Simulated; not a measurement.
## Electronic structure of CH5NSi in real space

```json
{"atom": "C", "x (Å)": "-0.4552", "y (Å)": "-1.9750", "z (Å)": "0.8355"}
{"atom": "N", "x (Å)": "1.6515", "y (Å)": "-0.4924", "z (Å)": "1.9061"}
{"atom": "Si", "x (Å)": "1.1025", "y (Å)": "-2.1427", "z (Å)": "1.9822"}
{"atom": "H", "x (Å)": "-1.3627", "y (Å)": "-2.2973", "z (Å)": "1.3930"}
{"atom": "H", "x (Å)": "-0.3630", "y (Å)": "-2.6815", "z (Å)": "-0.0193"}
{"atom": "H", "x (Å)": "-0.6405", "y (Å)": "-0.9578", "z (Å)": "0.4273"}
{"atom": "H", "x (Å)": "2.4877", "y (Å)": "-0.1741", "z (Å)": "2.4062"}
{"atom": "H", "x (Å)": "1.2138", "y (Å)": "0.2761", "z (Å)": "1.3818"}
```

Geometry: BLYP-D3(BJ)/def2-SVP.

All numbers below come from an electronic-structure code, isolated molecule in a Gaussian basis; Kohn-Sham density functional theory, functional PBE0.

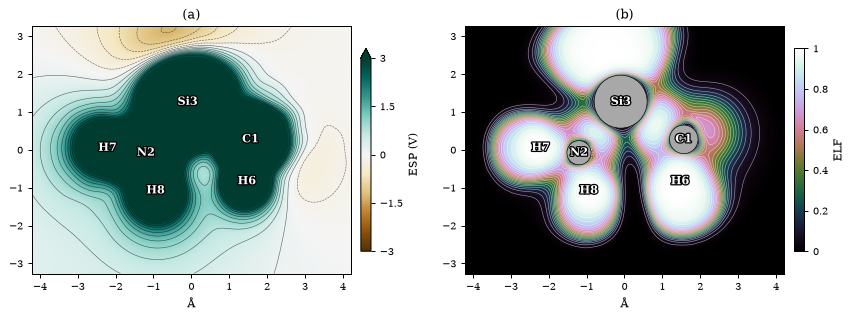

Figure 1. (a) electrostatic potential; (b) electron localisation function on the plane of atoms Si3, C1 and H6. Grey discs cover the atomic cores in the ELF map.

### What does the map show?

- Atoms in the plane: C, N, Si and H.
- Si–N (1.74 Å): the ELF peaks at about 0.90 between the atoms, as expected for a shared but strongly polarised pair.
- C–Si (1.94 Å): the ELF peaks at about 0.95 between the atoms: a covalent bond.
- N–H (1.03 Å): the ELF climbs to about 1 towards the hydrogen, as it does in any bond to H; an ordinary covalent bond to hydrogen.
- C–H (1.11 Å): the ELF climbs to about 1 towards the hydrogen (an ordinary covalent bond to hydrogen).
- The ELF also peaks beside Si3, away from the bonds: lone-pair regions.
- In this plane, outside the dense part of the molecule, the potential is most negative (−1.3 V) near Si3.

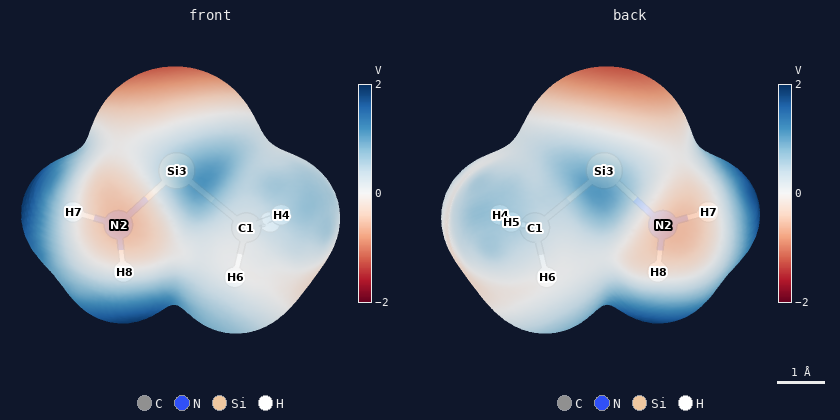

Figure 2. The molecular electrostatic potential painted on the density surface at 0.002 e/bohr³, seen from the front and from behind; red is negative and blue positive.

### Where is the surface potential most negative and most positive?

The most negative region (about −1.2 V) lies over Si3, the most positive (about +1.9 V) over H7 and H8.

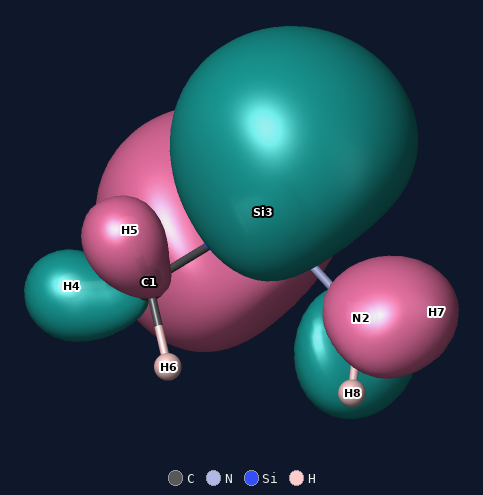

Figure 3. One frontier orbital at ±0.08 Å⁻³ᐟ² (teal and pink are the two phases), seen at an oblique angle.

### Which orbital is it: HOMO or LUMO?

The LUMO, at −1.25 eV. Its weight (Hirshfeld) is mainly on Si3 (about 75 %) and N2 (about 10 %).

The run behind this (8 atoms in its input) took 5.1 s of wall time on one thread of Arm Neoverse V1. Command: `dft run input.yaml --threads 1 --pin off --max-ram 2610MiB --events-out events.jsonl --progress --plain --runs-dir runs`. The host was shared, so the time is rough. The program was a development build.
